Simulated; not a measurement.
# Amorphous Ge₂₀Se₈₀: density of states

Amorphous Ge₂₀Se₈₀. The cell has 80 atoms. It was melted and quenched with a machine-learned potential, then relaxed with the functional used here. Calculated with the PBE functional (a plane-wave cutoff of 420 eV and the Γ point alone). The curves show what each element contributes.

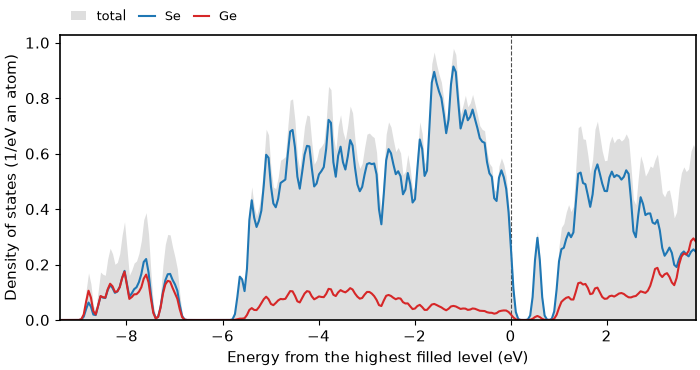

Filled and empty levels are 0.5 eV apart. Only the Γ point was run; other k-points may narrow this a little. The uppermost 1.5 eV of filled states are almost all Se p. In the first eV above the gap, Se p has the largest share (about 75 %). Gaps from PBE are as a rule too small. Another cell of the same composition would give somewhat different levels, above all at the edges of the gap, where single levels can stand apart from the rest.

Cost of the run (SCF and DOS, PBE+D3(BJ), GeSe4, 80 atoms, k-mesh 1×1×1, cutoff 420 eV): 55 s of wall time on 4 threads of Arm Neoverse V1, shared host.
